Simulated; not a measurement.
Run report: C2H11NO4, molecular dynamics (part 5 of 5)

The same run, continued: C2H11NO4 (disordered cell, 18 atoms in the cell); DFT LDA, scalar-relativistic, plane waves, PAW, no spin polarisation; cutoff 420 eV, 1×1×1 k-mesh, Fermi–Dirac smearing of 0.02 eV. It belongs to a series of runs on one base structure; here: dynamics from the last frame of the run before.

Geometry of the input (Å; fractional positions):
```
5.9155  0.0000  0.0000
0.0000  5.9155  0.0000
0.0000  0.0000  5.9155
O  0.3817  0.1812  0.1679
H  0.4541  0.3266  0.1876
H  0.4171  0.1187  0.0184
O  0.6147  0.8043  0.1857
H  0.5988  0.9690  0.2048
H  0.7203  0.7413  0.3096
O  0.5552  0.9960  0.8005
H  0.4483  0.9285  0.6923
H  0.6261  0.8762  0.8945
O  0.2842  0.7883  0.5045
H  0.3647  0.8118  0.3644
H  0.1188  0.7667  0.5013
C  0.0281  0.2323  0.7207
C  -0.0714  0.4193  0.6141
N  -0.1618  0.5627  0.5127
H  0.1771  0.2074  0.6078
H  0.0661  0.2560  0.9063
H  -0.1056  0.0945  0.7227
```

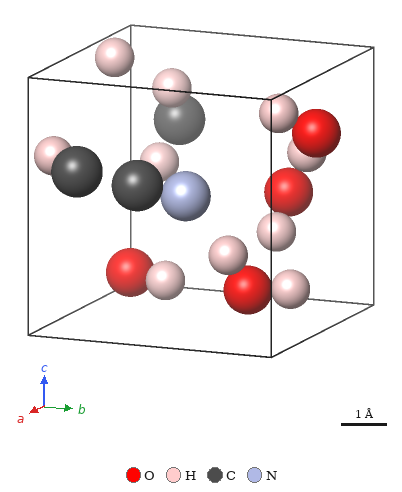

Fig. 1: The geometry at step 400 of the log (spheres-only view of the cell of the calculation, seen slightly off an axis; bonded neighbours outside the cell are drawn too).

Trajectory as extended XYZ, continued:
```
18
Lattice="5.9155 0.0000 0.0000 0.0000 5.9155 0.0000 0.0000 0.0000 5.9155" Properties=species:S:1:pos:R:3:forces:R:3 step=390 time_fs=195.0 energy=-3253.09778 temperature=277.2
O     2.2055    0.9204    0.7093   -0.7417  -1.7432   0.2226
H     2.4929    1.8134    0.7213    0.6480   1.6932  -0.0567
H     2.3572    0.5391   -0.2301    0.0039   0.2480  -0.0196
O     3.4496    4.3239    0.9373   -0.2176   0.4120   0.1338
H     3.3335    5.3030    1.0915   -0.1666  -0.0604  -0.0558
H     3.9294    3.9953    1.7429    0.1813  -0.0878   0.1441
O     2.8348    5.7099    4.4947    0.3273  -0.2910   0.0251
H     2.2385    5.1979    3.8638   -0.0139   0.0517  -0.0429
H     3.3071    5.0209    5.0153   -0.0296  -0.1189  -0.1503
O     1.4518    4.4594    2.7531    0.8872  -0.4455  -1.5127
H     1.9899    4.2654    1.8986   -0.0079   0.5142   1.0209
H     0.5999    4.0740    2.5281   -0.9529  -0.0982   0.4620
C     0.0104    1.1924    3.8446   -0.4246  -0.8301   0.2546
C    -0.6971    2.3379    3.4979   -2.5510   3.4121  -0.2223
N    -1.3081    3.3263    3.2457    1.6902  -2.5360   0.2561
H     0.6385    1.0102    2.9785    1.0521  -0.4992  -0.2028
H     0.5228    1.2949    4.8133    0.3925   0.0976  -0.0806
H    -0.6593    0.2980    3.9510   -0.0766   0.2816  -0.1756
18
Lattice="5.9155 0.0000 0.0000 0.0000 5.9155 0.0000 0.0000 0.0000 5.9155" Properties=species:S:1:pos:R:3:forces:R:3 step=400 time_fs=200.0 energy=-3253.13806 temperature=264.1
O     2.1859    0.9149    0.7623    0.5712   1.8070  -0.6666
H     2.4726    1.8889    0.7204   -0.4187  -1.5846   0.3322
H     2.3657    0.6077   -0.2069   -0.1814  -0.1830   0.4021
O     3.4639    4.3142    0.9112   -0.1297   0.1264   0.2858
H     3.3396    5.2959    0.9886   -0.0954   0.0453   0.2089
H     3.8854    4.0114    1.7675    0.1145   0.0856  -0.1818
O     2.8190    5.7079    4.4993    0.3815  -0.3675   0.1185
H     2.1887    5.2109    3.8887   -0.0232   0.0455  -0.1809
H     3.2877    4.9873    4.9870   -0.1164   0.1050  -0.1421
O     1.4267    4.4449    2.7554   -1.4743  -0.3770   0.7199
H     1.9502    4.3690    1.9430    0.4595  -0.1332  -0.9100
H     0.5080    4.0733    2.6219    0.9145   0.4659   0.1766
C    -0.0257    1.1768    3.8507    0.4874  -0.3789  -0.7324
C    -0.7439    2.3456    3.4876    2.0642  -3.3880   1.7079
N    -1.2975    3.2848    3.2115   -2.0300   3.4721  -1.3806
H     0.6873    0.9894    2.9989   -0.4110  -0.3357   0.2373
H     0.6550    1.2785    4.7179   -0.4754   0.2463   0.1796
H    -0.7337    0.3132    3.9968    0.3627   0.3489  -0.1741
```

Results in brief:

| quantity | value |
| --- | --- |
| outcome | finished |
| mean temperature over the second half | 206 K |
| trajectory | 400 steps, 200 fs |
| ensemble | nvt_langevin |
| temperature in the input | 250.0 K |
| time step | 0.5 fs |
| electrons treated | 48 |
| potential energy (free energy of the electrons) (last step) | −3253.1381 eV |
| Fermi energy (last step) | −0.649 eV |
| largest force (length of the vector) (last step) | 4.319 eV/Å |
| hardware | 1 thread of Arm Neoverse N1, 24 GiB of memory available, shared host |
| wall time | 4.8 min |
| peak memory | 0.29 GiB |

Notes:

The input asks for low accuracy. The k-point mesh may be coarse for a cell of this size, so the results may not be converged. So short a trajectory is not equilibrated. The logged temperature at the start can lie below the typed one, since it is counted over all degrees of freedom.
